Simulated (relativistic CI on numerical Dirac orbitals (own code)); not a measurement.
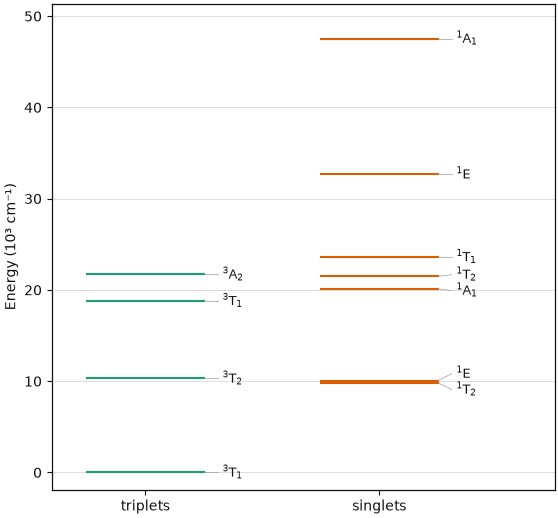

Terms of a d⁸ ion in a cubic field. Parametric ligand-field model of a d shell (Racah B and C, crystal field, no spin-orbit coupling), computed by exact diagonalisation.

Q: Estimate 10Dq, B and C, and say whether the site is octahedral or tetrahedral.

A: Tetrahedral, |10Dq| = 11,400 cm⁻¹, B = 640 cm⁻¹, C = 2,810 cm⁻¹. The ground term is ³T₁, with 4.0 electrons in the e pair. Lowest spin-allowed bands: ³T₂ at 10,300 cm⁻¹, ³T₁ at 18,800 cm⁻¹ and ³A₂ at 21,700 cm⁻¹. Lowest spin-forbidden terms: ¹T₂ at 9,840 cm⁻¹ and ¹E at 10,100 cm⁻¹.
